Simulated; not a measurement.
# States layer by layer in MoSi₂P₄ monolayer

The density of states of MoSi₂P₄ monolayer, projected onto the atoms of each layer (PBE-D3(BJ), 18 × 18 k-points in the plane). Symbols along the top name the layers, the dashed line is the valence edge. The brightest or darkest 1 % of values share one colour.

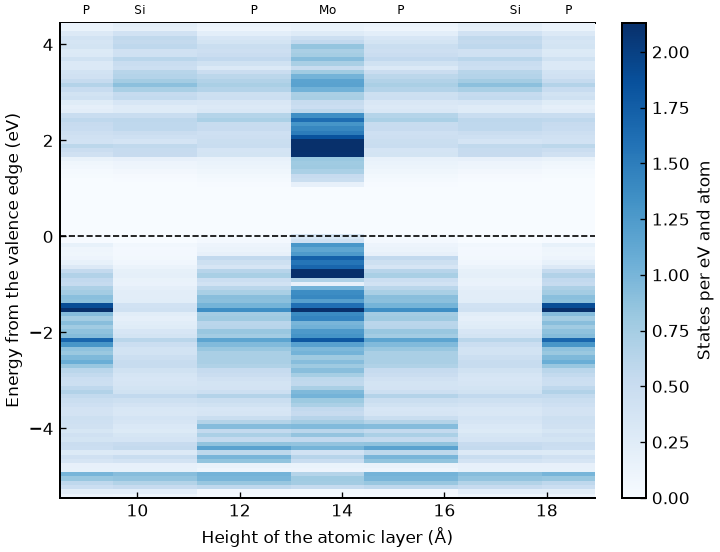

On this mesh of k-points the gap is 0.99 eV, and no layer has states in it. In the top 1 eV of the valence band the Mo layer at 13.7 Å has the most states per atom (1.23 per eV), in the lowest 1 eV of the conduction band the Mo layer at 13.7 Å (1.29). Only some of the empty bands were computed, so the map stops below the last of them and may lack states near its top. The sheet is a model: the run doesn't tell whether it can be made.

Run time: 27 s on 2 threads of Arm Neoverse V2, shared host (SCF, bands and DOS, PBE-D3(BJ), Si2MoP4, 7 atoms, k-mesh 18×18×1, cutoff 420 eV).
